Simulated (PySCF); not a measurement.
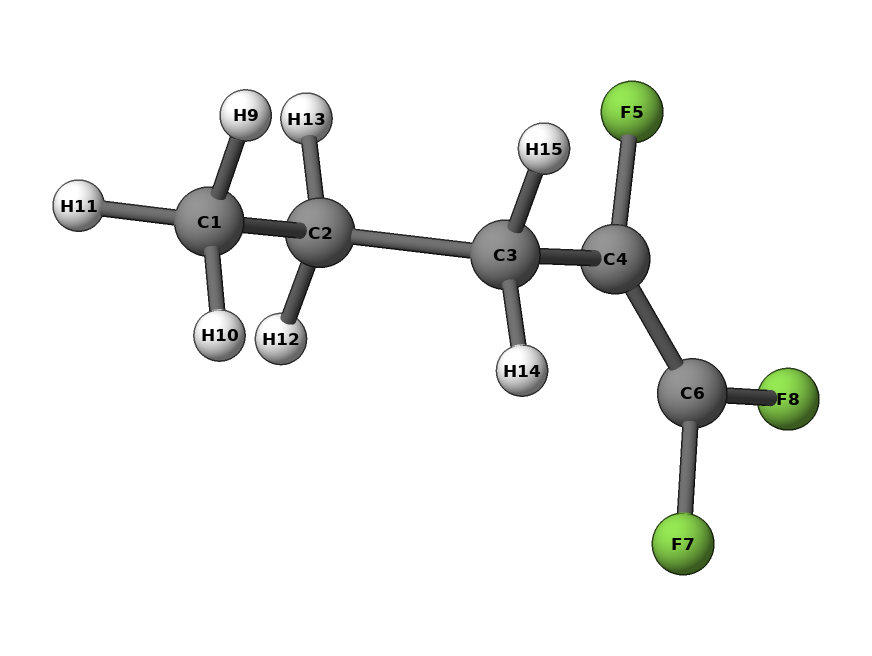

The questions are on isotropic NMR shieldings of the F atoms. Geometry: an end point of a reaction path computed with GFN2-xTB. Properties computed with GIAO PBE0/pcSseg-1 NMR shielding, non-relativistic, gas phase (PySCF 2.14.0).

Give the isotropic NMR shieldings of the F atoms atom by atom.

```
atom  σ (ppm)
  F5    363.0
  F7    299.6
  F8    280.6
```

Cost: the PBE0/pcSseg-1 NMR shielding run behind this (15 atoms in its input) took 50 s on one thread (processor not recorded).
